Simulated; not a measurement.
As₂RhAu₃

The calculation's input:

```
crystal:
  lattice:
    - [3.8169789635, 0.0, 0.0]
    - [-1.9084894818, 3.3056007481, 0.0]
    - [0.0, 0.0, 8.7163433887]
  atoms:
    - { symbol: As, position: [0.3333333333, 0.6666666667, 0.678035724] }
    - { symbol: As, position: [0.6666666667, 0.3333333333, 0.321964276] }
    - { symbol: Rh, position: [0.0, 0.0, 0.0] }
    - { symbol: Au, position: [0.3333333333, 0.6666666667, 0.1626583031] }
    - { symbol: Au, position: [0.6666666667, 0.3333333333, 0.8373416969] }
    - { symbol: Au, position: [0.0, 0.0, 0.5] }
kpoints:
  mp_grid: { grid: [12, 12, 4] }
hamiltonian:
  xc: r2scan
  dispersion: rvv10
scf:
  occupations: { method: fermi_dirac, width: 0.03 }
relax:
  f_tol: 0.01
  cell: {}
  max_steps: 120
output:
  write_density: true
  write_potential: true
  elf: true
  volumetric_format: npy
```

Launched as:

```sh
dft run input.yaml --threads 2 --pin off --max-ram 2211MiB --backend cpu --events-out ev --progress --plain --runs-dir out
```

Below, planes, directions and counts refer to the conventional cell (a = 4.00 Å, b = 4.00 Å, c = 7.93 Å, α = 90.00°, β = 90.00°, γ = 120.00°).

The fields are those of the run's last geometry, not of the input's.

Space group P-3m1; a cell that goes back to a database of computed crystals (as listed there, or changed since), not necessarily the ambient phase; started from the K2NaCl3-164 prototype, which need not be the ambient phase; computed without spin polarisation.

These are results of DFT, r2SCAN+rVV10, plane waves, PAW, not measurements.

Predict the valence pseudo-density and electron localisation function between the atoms.

As–Au (2.62 Å): ρ is about 0.43 e/Å³ halfway; the ELF is about 0.40 at the midpoint and 0.30 at its lowest between the atoms.
Rh–Au (2.64 Å): the density is about 0.41 e/Å³ at the midpoint; the ELF is about 0.30 at the midpoint: no shared electron pair shows on this line.
As–Au (2.73 Å): ρ at the midpoint is about 0.36 e/Å³; the ELF is about 0.35 at the midpoint.

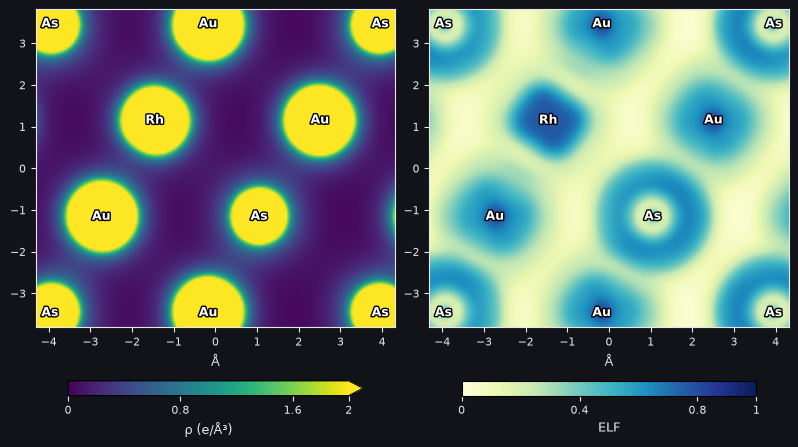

Computed valence pseudo-density and electron localisation function on the (110) plane of the conventional cell, in this order. 

The density is the valence pseudo-density of a PAW calculation; it isn't the true density close to the nuclei.

Cost: the r2SCAN+rVV10 relaxation behind this (6 atoms in its input) took 6.6 min on 2 threads of AMD EPYC 7R43 (Zen 3), with a peak memory of 1.2 GiB. The host was shared, so the time is rough. The program was a development build.
